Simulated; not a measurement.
**How many bands does the GW gap of ZnGaAsSe (zincblende [110] superlattice) (Pmn2_1) need?**

Aim: see how the G0W0 gap of ZnGaAsSe (zincblende [110] superlattice) (Pmn2_1) on LDA moves with empty bands and screening cutoff, and what each rung costs.

Main program and level: unnamed code; G0W0 on LDA, plane waves, PAW; PAW set soft_1.

The structure was built from a prototype and need not be the compound's stable phase.

### Step 1. The structure

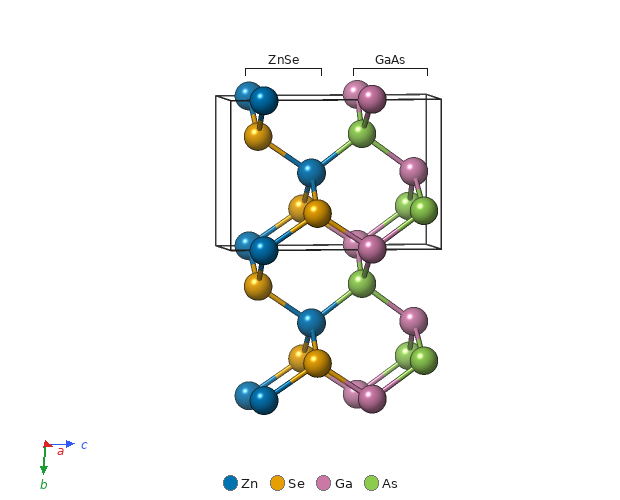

The starting structure, seen from the side, with the c axis across the page (zinc blue, selenium orange, gallium pink, arsenic green). 1×2×1 cells are drawn. Some periodic images of atoms are drawn too.

The structure was relaxed with LDA. The runs that relaxed it are not among those shown.

### Step 2. 85 empty bands, screening to 36 eV

Now the one-shot GW correction: screening in the RPA, then the self-energy of the levels asked for. This step takes PAW set soft_1 files.

input.yaml

```yaml
crystal:
  lattice:
    - [3.9474902952, 0.0, 0.0]
    - [0.0, 5.5868517694, -4.51859e-05]
    - [0.0, -6.39026e-05, 7.9126619989]
  atoms:
    - { symbol: Zn, position: [0.0, 0.0023672266, 0.1195904143] }
    - { symbol: Se, position: [0.5, 0.2571568291, 0.1268947761] }
    - { symbol: Zn, position: [0.5, 0.502451276, 0.3810019421] }
    - { symbol: Se, position: [0.0, 0.7571750572, 0.3737341207] }
    - { symbol: Ga, position: [0.0, -0.0029357275, 0.6338802184] }
    - { symbol: As, position: [0.5, 0.243410186, 0.6207921976] }
    - { symbol: Ga, position: [0.5, 0.497005228, 0.8667685956] }
    - { symbol: As, position: [0.0, 0.7433699246, 0.87979328] }
kpoints:
  mp_grid: { grid: [4, 4, 2] }
hamiltonian:
  xc: lda
  pseudopotentials: { kind: paw, paw: { folder: soft_1 }, xc_functional: pbe }
scf:
  occupations: { method: fixed }
gw:
  n_empty_bands: 85
  ecut_chi: 36
  qp_bands: [v2, c2]
  qp_kpoints: band_edges
  screening: { model: contour_deformation }
```

The run is started by

```console
$ dft run input.yaml --threads 4 --pin off --max-ram 17510MiB --backend cpu --events-out ev --progress --plain --runs-dir out
```

Numbers of over 12 decimals in the logs are rounded to 6 here.

Log:

```text
Engine: dft, aarch64-unknown-linux-gnu
Pseudopotentials: kind: paw
Pseudopotential: Zn, paw, valence charge 12, recommended cutoff 420 eV (normal), soft_1/Zn.paw
Pseudopotential: Se, paw, valence charge 16, recommended cutoff 420 eV (normal), soft_1/Se.paw
Pseudopotential: Ga, paw, valence charge 13, recommended cutoff 420 eV (normal), soft_1/Ga.paw
Pseudopotential: As, paw, valence charge 15, recommended cutoff 420 eV (normal), soft_1/As.paw
Functional definition: SPW92
  exchange = slater_x
  correlation = pw_c
Crystal: 8 atoms, lattice volume = 174.506 Å³
Basis set: ecut = 420 eV, 3409 PW (Γ)
Bands: 68, of which v1, the nominal top of the filled ones, is band 56 counted from 1 (55 counted from 0)
Symmetry: 2 space group operations
Space group: Pm (ITA 6), of the structure as read, at distance tolerance 5.6e-5 Å
k-points: 18 of 32 (time reversal used)
Non-local potential: Zn, projectors of the file, l = 0: 2, l = 1: 2, l = 2: 3, l = 3: 1
Non-local potential: Se, projectors of the file, l = 0: 2, l = 1: 2, l = 2: 3, l = 3: 1
Non-local potential: Ga, projectors of the file, l = 0: 2, l = 1: 2, l = 2: 3, l = 3: 1
Non-local potential: As, projectors of the file, l = 0: 2, l = 1: 2, l = 2: 3, l = 3: 1
PAW form: soft (Blöchl's): semilocal exchange-correlation on the pseudo side does not see the compensation charge
PAW frozen core: Zn, regenerated for the run's functional, and the local potential with it (the file was generated under x = pbe(κ = 0.804, μ = 0.219515), c = pbe(β = 0.066725))
PAW frozen core: Se, regenerated for the run's functional, and the local potential with it (the file was generated under x = pbe(κ = 0.804, μ = 0.219515), c = pbe(β = 0.066725))
PAW frozen core: Ga, regenerated for the run's functional, and the local potential with it (the file was generated under x = pbe(κ = 0.804, μ = 0.219515), c = pbe(β = 0.066725))
PAW frozen core: As, regenerated for the run's functional, and the local potential with it (the file was generated under x = pbe(κ = 0.804, μ = 0.219515), c = pbe(β = 0.066725))
PAW one-centre angular grid: Zn, 590 points (default); XC on 64 Gauss nodes
PAW one-centre angular grid: Se, 590 points (default); XC on 64 Gauss nodes
PAW one-centre angular grid: Ga, 590 points (default); XC on 64 Gauss nodes
PAW one-centre angular grid: As, 590 points (default); XC on 64 Gauss nodes
Initial density: superposition of atomic densities (chi_scale 0.1, normalization cell, long waves kept (reshape's long-wave potential 0.28 eV rms))
Initial wavefunctions: pseudopotential atomic-orbital guess
Functional: x = slater, c = lda
SCF iter   1: F=—  HF=-34226.708982 eV  |F-HF|=—  |Δ(HF+E_count)|=         —  Δρ=5.40e-2  dr2=1.00e1  ethr=3.10e-3  ⟨swp⟩=4.0  Hψ=4157  notcnv=0  defer=174
preconditioner: auto → Resta (q_TF=auto, 2.534 Å⁻¹)  ε∞=4.1  [insulator: Δε(μ)=0.246 eV  Ē_g=13.516 eV  n_scr=52 (ndim 8)  ℏωp=23.9 eV  f_vac=0.013  ε∞_Penn≈4.1]
SCF iter   2: F=—  HF=-34224.466937 eV  |F-HF|=—  |Δ(HF+E_count)|=    2.24e0  Δρ=2.27e-2  dr2=1.22e0  ethr=3.10e-3  ⟨swp⟩=2.7  Hψ=1945  notcnv=0  defer=170
SCF iter   3: F=—  HF=-34224.061486 eV  |F-HF|=—  |Δ(HF+E_count)|=   4.05e-1  Δρ=1.21e-2  dr2=2.14e-1  ethr=1.09e-3  ⟨swp⟩=2.1  Hψ=2476  notcnv=0  defer=169
SCF iter   4: F=—  HF=-34223.988120 eV  |F-HF|=—  |Δ(HF+E_count)|=   7.34e-2  Δρ=5.31e-3  dr2=3.75e-2  ethr=1.91e-4  ⟨swp⟩=2.9  Hψ=1841  notcnv=0  defer=179
SCF iter   5: F=—  HF=-34223.980907 eV  |F-HF|=—  |Δ(HF+E_count)|=   7.21e-3  Δρ=1.55e-3  dr2=4.93e-3  ethr=3.35e-5  ⟨swp⟩=2.0  Hψ=1839  notcnv=0  defer=180
SCF iter   6: F=—  HF=-34223.980115 eV  |F-HF|=—  |Δ(HF+E_count)|=   7.93e-4  Δρ=7.27e-4  dr2=7.95e-4  ethr=4.40e-6  ⟨swp⟩=2.6  Hψ=2100  notcnv=0  defer=180
SCF iter   7: F=—  HF=-34223.980146 eV  |F-HF|=—  |Δ(HF+E_count)|=   3.13e-5  Δρ=3.49e-4  dr2=1.61e-4  ethr=7.10e-7  ⟨swp⟩=2.0  Hψ=1792  notcnv=0  defer=180
SCF iter   8: F=—  HF=-34223.980117 eV  |F-HF|=—  |Δ(HF+E_count)|=   2.93e-5  Δρ=1.20e-4  dr2=2.22e-5  ethr=1.43e-7  ⟨swp⟩=2.0  Hψ=1756  notcnv=0  defer=121
SCF iter   9: F=—  HF=-34223.980125 eV  |F-HF|=—  |Δ(HF+E_count)|=   8.76e-6  Δρ=2.36e-5  dr2=1.15e-6  ethr=1.99e-8  ⟨swp⟩=2.0  Hψ=1888  notcnv=0  defer=117
SCF iter  10: F=—  HF=-34223.980126 eV  |F-HF|=—  |Δ(HF+E_count)|=   2.28e-7  Δρ=1.19e-5  dr2=1.42e-7  ethr=1.02e-9  ⟨swp⟩=2.0  Hψ=1936  notcnv=0  defer=117
SCF iter  11: F=-34223.980125 eV  HF=-34223.980125 eV  |F-HF|=2.23e-8  |Δ(HF+E_count)|=   3.20e-8  Δρ=5.99e-6  dr2=4.04e-8  ethr=8.93e-11  ⟨swp⟩=10.9  Hψ=5586  notcnv=0
SCF 1 converged in 11 iterations: F = -34223.980125 eV  dr2 = 4.04e-8
  greatest PAW one-centre occupation: 1.000 electrons in one spin orbital (limit 2), on the Se atom at site 3 (counted from 0), in its partial waves of l = 2
NSCF: frozen V_eff on 18 k-points
G₀W₀ screening: q 1/18
[... further progress lines ...]
SCF converged after 11 iterations
Free energy (F): -34223.980125 eV
Harris-Foulkes:  -34223.980125 eV  (|F-HF|=2.23e-8)
Internal energy: -34223.980125 eV  (E = F + TS)
E sigma→0 (E₀):  -34223.980125 eV
Fermi energy:    7.568811 eV
--- Per-component energies (eV) ---
  E_band       = -1415.255621
  E_kinetic    = 944.460144
  E_local      = -16800.307645  (includes V_loc(G=0)·N_el)
  E_nonlocal   = -19.208010
  E_hartree    = 8648.939524
[...]
bands read: the sum over 141 bands ends inside a degenerate multiplet in 3 slots, whose members it reads at an even weight; the widest, k=10: bands 141 to 142 (counted from 1) at 1/2 each
  gw.qp_kpoints: band_edges: 15 of 18 stored k-points solved, in 2 passes; an edge of the gap read off the rows below is read off those points alone
    valence top: of the k-points left out ik 9 came nearest to being solved in a further pass, in band 56 (counted from 1, as in the quasiparticle table): it holds the edge there only if its correction is more favourable than any solved in that band by at least 1.066 eV; those differ by 0.179 eV
    conduction bottom: of the k-points left out ik 13 came nearest to being solved in a further pass, in band 57 (counted from 1, as in the quasiparticle table): it holds the edge there only if its correction is more favourable than any solved in that band by at least 1.201 eV; those differ by 0.883 eV
  `?` marks the rows in doubt; gw_qp.tsv's column doubts and the gw_qp event give each row's grounds
    ik  band        ε_KS         Σx   Σc(E_QP)       V_xc       Z   E_QP_lin       E_QP  E_QP is
     0    55      7.4556   -19.2104     2.1586   -17.2578  0.7615     7.6603     7.6615  root
     0    56      7.5688   -18.5428     2.0268   -16.7877  0.7629     7.8384     7.8405  root
     0    57      8.3499   -11.0186    -3.1923   -15.6287  0.7764     9.7030     9.7678  root
     0    58      9.3652    -7.2244    -3.5599   -11.3222  0.7764     9.9194     9.9031  root
     1    55      6.9131   -20.4114     2.5421   -17.9614  0.7573     7.0049     7.0052  root
     1    56      7.5131   -17.7859     1.9577   -16.1456  0.7624     7.8277     7.8305  root
     1    57      9.7137    -7.9138    -3.6419   -12.2601  0.7706    10.4627    10.4181  root
     1    58      9.9710   -10.6235    -3.4457   -15.2901  0.7653    11.1952    11.1919  root ?
     2    55      6.9629   -18.1977     2.1773   -16.1970  0.7573     7.1384     7.1394  root
     2    56      7.0555   -17.3889     2.0460   -15.6074  0.7584     7.3180     7.3200  root
     2    57      9.3810    -8.0533    -3.4884   -12.2429  0.7734    10.1252    10.0821  root
     2    58      9.8049   -11.3088    -3.2678   -15.7952  0.7652    11.0264    11.0236  root ?
     3    55      6.9276   -17.9995     2.0361   -16.2087  0.7597     7.1711     7.1728  root
     3    56      7.1107   -17.2843     2.0249   -15.5475  0.7589     7.3965     7.3989  root
     3    57      9.4018   -10.0160    -3.4045   -14.5941  0.7711    10.5919    10.5754  root ?
     3    58      9.4890    -9.1559    -3.5223   -13.7174  0.7727    10.5729    10.5283  root ?
     4    55      6.6562   -17.7284     2.2104   -15.7076  0.7553     6.8447     6.8458  root
     4    56      6.6565   -17.7276     2.2104   -15.7069  0.7553     6.8451     6.8462  root
     4    57      8.9396    -9.4926    -3.3765   -13.8705  0.7745     9.9863     9.9411  root ?
     4    58      8.9403    -9.4916    -3.3766   -13.8697  0.7745     9.9869     9.9417  root ?
     5    55      6.4069   -16.5560     2.1950   -14.6080  0.7514     6.6520     6.6539  root
     5    56      6.4072   -16.5559     2.1948   -14.6079  0.7514     6.6521     6.6541  root
     5    57      9.8297   -10.2380    -3.4104   -14.6981  0.7672    10.9245    10.8794  root ?
     5    58      9.8306   -10.2372    -3.4106   -14.6976  0.7672    10.9255    10.8804  root ?
     6    55      6.3216   -17.6715     2.1831   -15.6457  0.7532     6.4781     6.4789  root
     6    56      7.2490   -18.7985     2.1982   -16.8074  0.7597     7.4548     7.4561  root
     6    57      9.9052    -8.0075    -3.6433   -12.3410  0.7712    10.6358    10.5954  root
     6    58      9.9770   -10.1791    -3.4985   -14.8276  0.7658    11.1543    11.1270  root ?
     7    55      6.0702   -17.7394     2.3986   -15.4438  0.7491     6.1728     6.1732  root
     7    56      6.1801   -16.8537     2.2130   -14.8186  0.7504     6.3569     6.3580  root
     7    57     10.0081    -8.2891    -3.5538   -12.6036  0.7721    10.8485    10.7688  root ?
     7    58     10.3472    -7.4699    -3.6543   -11.8803  0.7733    11.1779    11.1032  root ?
     8    55      6.8654   -18.4958     2.1502   -16.5473  0.7590     7.0659     7.0671  root
     8    56      6.9579   -18.3638     2.2485   -16.3007  0.7569     7.1423     7.1434  root
     8    57      9.3853    -9.4668    -3.4564   -13.9833  0.7726    10.4879    10.4454  root ?
     8    58      9.9301    -8.4570    -3.5878   -12.7820  0.7707    10.7268    10.6673  root
[...]
10    57     10.0665    -9.9655    -3.4932   -14.4749  0.7666    11.1308    11.0827  root ?
    10    58     10.0668    -9.9654    -3.4934   -14.4749  0.7666    11.1310    11.0828  root ?
[...]
11    57     10.5726    -9.3529    -3.6894   -14.0612  0.7649    11.6401    11.5915  root ?
    11    58     10.5731    -9.3517    -3.6895   -14.0599  0.7649    11.6405    11.5919  root ?
[...]
12    57      9.3713    -7.3633    -3.4658   -11.3644  0.7784     9.9225     9.9065  root
    12    58      9.3714    -7.3638    -3.4661   -11.3650  0.7784     9.9224     9.9065  root
    14    55      6.4434   -18.1026     2.4083   -15.8502  0.7515     6.5985     6.5993  root
    14    56      6.4435   -18.1032     2.4086   -15.8507  0.7515     6.5987     6.5996  root
    14    57      9.9371    -9.7933    -3.5208   -14.3290  0.7670    11.0000    10.9521  root ?
    14    58      9.9373    -9.7935    -3.5208   -14.3293  0.7670    11.0002    10.9523  root ?
    15    55      5.6714   -16.9264     2.4216   -14.6431  0.7440     5.8090     5.8097  root
    15    56      5.6716   -16.9250     2.4208   -14.6423  0.7440     5.8090     5.8097  root
    15    57     10.1566    -8.8175    -3.5629   -13.1398  0.7709    10.9942    10.9160  root ?
    15    58     10.1566    -8.8175    -3.5629   -13.1398  0.7709    10.9942    10.9160  root ?
    16    55      6.4518   -18.1177     2.3931   -15.8931  0.7522     6.6193     6.6203  root
    16    56      6.4521   -18.1179     2.3933   -15.8934  0.7522     6.6199     6.6209  root
    16    57      9.0873    -9.6439    -3.4242   -14.1275  0.7742    10.1886    10.1468  root ?
    16    58      9.0873    -9.6439    -3.4242   -14.1275  0.7742    10.1886    10.1468  root ?
```

The job ended after 82 s (4 threads of Arm Neoverse V1, shared host; peak memory 1 GiB).

This step gave:

```
bands summed                                 : 141
RPA ε∞ on this mesh (eigenvalues)            : 19.66, 22.76, 27.97
plane waves in the screening matrix          : 77
q-points in the mesh                         : 32
G0W0 gap on the mesh                         : 1.927 eV
k of the valence top                         : 0, 0, 0
k of the conduction bottom                   : 0, 0, 0
starting gap on the mesh                     : 0.7811 eV
Z at the valence top                         : 0.7629
Z at the conduction bottom                   : 0.7764
least direct G0W0 gap on the computed points : 1.927 eV
```

The gap on the mesh goes from 0.78 eV to 1.93 eV, a correction of +1.15 eV. Between the two edge states, bare exchange in place of the xc potential would open the gap by 6.37 eV, and correlation takes back 5.22 eV.

### Step 3. 338 empty bands, screening to 90 eV

Bands and screening cutoff are moved together, since each hides the error of the other.

input.yaml: that of step 2 with these lines changed.

```diff
@@ -22,4 +22,4 @@
 gw:
-  n_empty_bands: 85
-  ecut_chi: 36
+  n_empty_bands: 338
+  ecut_chi: 90.0
   qp_bands: [v2, c2]
```

Log:

```text
[...]
Crystal: 8 atoms, lattice volume = 174.506 Å³
Basis set: ecut = 420 eV, 3409 PW (Γ)
Bands: 68, of which v1, the nominal top of the filled ones, is band 56 counted from 1 (55 counted from 0)
[... 1 set-up line as in the run before ...]
[...]
k-points: 18 of 32 (time reversal used)
[...]
SCF iter   1: F=—  HF=-34226.708982 eV  |F-HF|=—  |Δ(HF+E_count)|=         —  Δρ=5.40e-2  dr2=1.00e1  ethr=3.10e-3  ⟨swp⟩=4.0  Hψ=4157  notcnv=0  defer=174
[...]
SCF iter  11: F=-34223.980125 eV  HF=-34223.980125 eV  |F-HF|=2.23e-8  |Δ(HF+E_count)|=   3.20e-8  Δρ=5.99e-6  dr2=4.04e-8  ethr=8.93e-11  ⟨swp⟩=10.9  Hψ=5586  notcnv=0
SCF 1 converged in 11 iterations: F = -34223.980125 eV  dr2 = 4.04e-8
[...]
NSCF: frozen V_eff on 18 k-points
G₀W₀ screening: q 1/18
[... further progress lines ...]
SCF converged after 11 iterations
Free energy (F): -34223.980125 eV
[...]
Internal energy: -34223.980125 eV  (E = F + TS)
E sigma→0 (E₀):  -34223.980125 eV
Fermi energy:    7.568811 eV
[...]
--- Band table (eV; the first three rows and the last of 18) ---
  k-point 0: bands = [... 52 lower, 6.3539, 7.4360, 7.4556, 7.5688, 8.3499, 9.3652, 9.7341, 10.7752, ... 8 higher]
  k-point 1: bands = [... 52 lower, 6.0020, 6.4523, 6.9131, 7.5131, 9.7137, 9.9710, 10.3910, 10.4781, ... 8 higher]
  k-point 2: bands = [... 52 lower, 6.1630, 6.3967, 6.9629, 7.0555, 9.3810, 9.8049, 10.1249, 10.2360, ... 8 higher]
  k-point 17: bands = [... 52 lower, 5.4395, 5.4396, 5.8565, 5.8569, 10.7500, 10.7502, 11.4121, 11.4121, ... 8 higher]
[...]
0    55      7.4556   -19.2104     1.7099   -17.2578  0.7537     7.2107     7.2129  root
     0    56      7.5688   -18.5428     1.5349   -16.7877  0.7551     7.3469     7.3486  root
     0    57      8.3499   -11.0186    -3.8491   -15.6287  0.7713     9.1939     9.1110  root ?
     0    58      9.3652    -7.2244    -3.8115   -11.3222  0.7745     9.6549     9.6515  root
     1    55      6.9131   -20.4114     2.1434   -17.9614  0.7495     6.6026     6.6066  root
     1    56      7.5131   -17.7859     1.4336   -16.1456  0.7550     7.3049     7.3065  root
     1    57      9.7137    -7.9138    -3.9624   -12.2601  0.7677    10.1043    10.0975  root
     1    58      9.9710   -10.6235    -4.0089   -15.2901  0.7597    10.6618    10.6287  root
     3    55      6.9276   -17.9995     1.5644   -16.2087  0.7526     6.6993     6.7012  root
[...]
16    55      6.4518   -18.1177     1.9434   -15.8931  0.7460     6.1673     6.1705  root
    16    56      6.4521   -18.1179     1.9433   -15.8934  0.7460     6.1676     6.1709  root
    16    57      9.0873    -9.6439    -3.8671   -14.1275  0.7699     9.7290     9.7039  root
    16    58      9.0873    -9.6439    -3.8671   -14.1275  0.7699     9.7290     9.7039  root
```

Elapsed: 8.3 min, on 4 threads; peak memory 2.7 GiB; 31 min of CPU time.

This step gave:

- bands summed: 394
- RPA ε∞ on this mesh (eigenvalues): 19.13, 22.09, 26.94
- plane waves in the screening matrix: 335
- q-points in the mesh: 32
- G0W0 gap on the mesh: 1.762 eV
- k of the valence top: 0, 0, 0
- k of the conduction bottom: 0, 0, 0
- starting gap on the mesh: 0.7811 eV
- Z at the valence top: 0.7551
- Z at the conduction bottom: 0.7713
- least direct G0W0 gap on the computed points: 1.762 eV

Against the run with 4×4×2 mesh, 85 empty bands, screening to 36 eV, PAW set soft_1 files, the gap moves by −0.16 eV.

### Step 4. The runs together

Times are wall times on 4 threads of Arm Neoverse V1, shared host, good to a factor of about two.

```csv
mesh,files,frequency,bands summed,cutoff (eV),start (eV),G0W0 (eV),time,host memory (GiB)
4×4×2,PAW set soft_1,contour deformation,141,36,0.781,1.927,82 s,1.0
4×4×2,PAW set soft_1,contour deformation,394,90,0.781,1.762,8.3 min,2.7
```

The parts of the quasiparticle energy at the two band edges (eV; QP = start + Σx + Σc − Vxc):

```csv
run,edge,start,Σx,Σc,Vxc,Z,QP
141 bands,valence top,7.57,-18.54,2.03,-16.79,0.76,7.84
141 bands,conduction bottom,8.35,-11.02,-3.19,-15.63,0.78,9.77
394 bands,valence top,7.57,-18.54,1.53,-16.79,0.76,7.35
394 bands,conduction bottom,8.35,-11.02,-3.85,-15.63,0.77,9.11
```

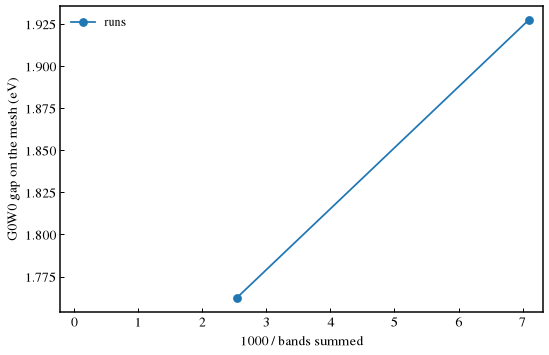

The gap against one over the number of bands.

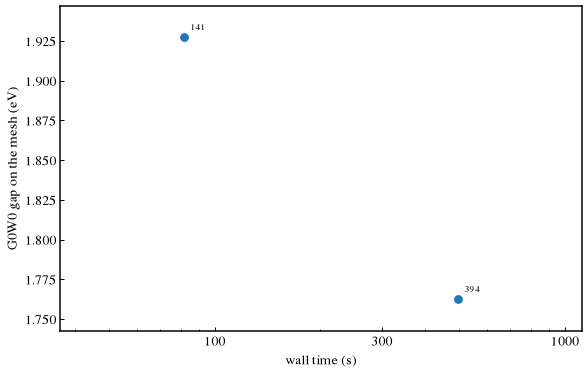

Result against wall time.

### Step 5. Summary of results

* 141 bands, 36 eV: 1.927 eV
* 394 bands, 90 eV: 1.762 eV
* mesh and start: 4×4×2, LDA

What this shows: From 141 to 394 bands the gap moves by −0.16 eV while the time grows 6.1-fold. Σc changes by −0.49 eV at the valence top and −0.66 eV at the conduction bottom, so the levels themselves move more than the gap between them. The 4×4×2 mesh is coarse for this cell (its supercell is 16 Å along the shortest edge). The RPA ε∞ on it, from the LDA start, is 19.13, 22.09 and 26.94; such meshes misread the long-range screening, most where the gap is narrow. The many-body steps are scalar-relativistic: spin-orbit coupling is not in them. The program marks a band-edge row as in doubt, so the gap is less sure than its digits.

[Paths, hosts, dates, memory and timing lines, banners, echoed tables and standing remarks are left out of the program output.]

[Logs are printed without paths, hosts, clocks, repeated set-up lines and the standing remarks that a program may print on its own settings, such as how far it seeks lower states.]

[Runs of the session that timed out or met a known fault of the program may be left out.]

[Cells called generated may have been cut or substituted from an entry of the Crystallography Open Database or the Materials Project.]

[Hosts, paths, dates, database ids (printed as entryN), source tags and the programs' standing remarks are cut or masked in the printed files.]
